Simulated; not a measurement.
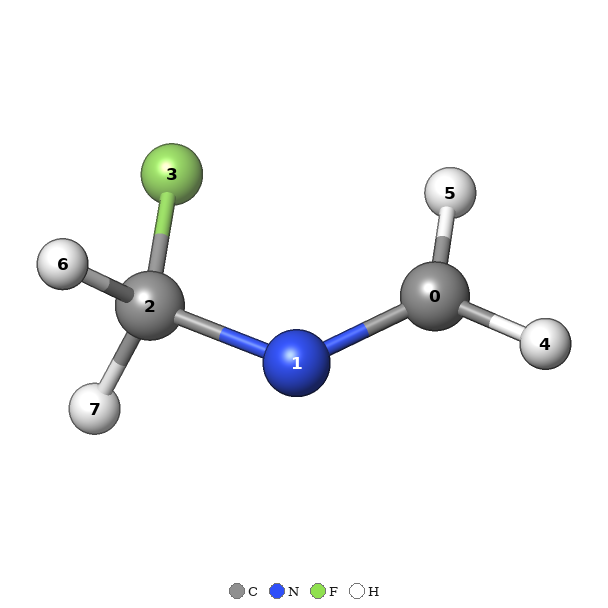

Starting geometry of the run. Atoms are numbered from 0, in the order of the input.

Input:

```yaml
crystal:
  periodic: [false, false, false]
  atoms:
    - {symbol: C, position_ang: [-1.233342, 0.369791, -0.109852]}
    - {symbol: N, position_ang: [-0.400718, -0.521319, -0.423259]}
    - {symbol: C, position_ang: [0.945178, -0.420484, -0.007956]}
    - {symbol: F, position_ang: [1.247664, 0.704514, 0.743434]}
    - {symbol: H, position_ang: [-2.262289, 0.258778, -0.447604]}
    - {symbol: H, position_ang: [-0.980038, 1.250841, 0.483984]}
    - {symbol: H, position_ang: [1.585247, -0.403102, -0.895400]}
    - {symbol: H, position_ang: [1.190396, -1.296217, 0.600753]}
basis:
  gaussian: {orbitals: "6-31G*"}
hamiltonian: {xc: {name: BLYP}}
md: {timestep: 0.5 fs, n_steps: 50, ensemble: nvt_nose_hoover, temperature: 700, initial_velocities: maxwell_boltzmann, seed: 686}
```

Command:

```sh
dft run in.yaml --threads 2 --pin off --events-out ev --progress --plain --max-ram 4352MiB
```

Result (its end):

```
mean field -6342.95271360 eV, -233.0992128169 hartree, gradient 1.3e-5 eV, S^2 0.000000; 0 other end points of the search recorded, 0 dependent functions left out
the calculation of the forces begins
reference -6342.95293250 eV, -233.0992208616 hartree; 16, 16 occupied and 52, 52 virtual orbitals, 814 factors
814 factors; their error is unknown
mean field -6342.95271360 eV, -233.0992128169 hartree, gradient 1.3e-5 eV, S^2 0.000000; 1 other end points of the search recorded, 0 dependent functions left out
the calculation of the forces begins
reference -6342.95293250 eV, -233.0992208616 hartree; 16, 16 occupied and 52, 52 virtual orbitals, 814 factors
md step    50: t =    25.00 fs  T =   379.6 K  F+E_penalty+E_count = -6342.95271360 eV  E_kin = 0.294391 eV  conserved = -6342.66511847 eV  (49 SCF iters)
Total energy: -6342.95293250 eV, -233.0992208616 hartree
Atom 0 at    -1.147388     0.397706    -0.061179 Å, force    -0.643414    -0.448370     0.475926 eV/Å
Atom 1 at    -0.405865    -0.546745    -0.478084 Å, force     0.872440    -0.277008    -0.752808 eV/Å
Atom 2 at     0.942640    -0.460900     0.008988 Å, force     0.889105    -0.664756    -0.167862 eV/Å
Atom 3 at     1.182583     0.741802     0.718009 Å, force     0.448226    -0.393288     0.790044 eV/Å
Atom 4 at    -2.187368     0.340304    -0.322112 Å, force    -0.854366     0.299524    -0.253530 eV/Å
Atom 5 at    -0.793896     1.088133     0.692223 Å, force    -0.170954     0.769453     0.077659 eV/Å
Atom 6 at     1.732133    -0.393658    -0.788731 Å, force    -0.780342    -0.567364     0.043925 eV/Å
Atom 7 at     1.086632    -1.424991     0.619518 Å, force     0.239305     1.281809    -0.213354 eV/Å
Dipole moment:    -0.004885    -0.008539     0.066782 e Å
```

Self-consistency was reached.

Cost: the run behind this (8 atoms in its input) took 40 s (wall time) on 2 threads of Arm Neoverse V2. The host was shared, and the program was a development build.
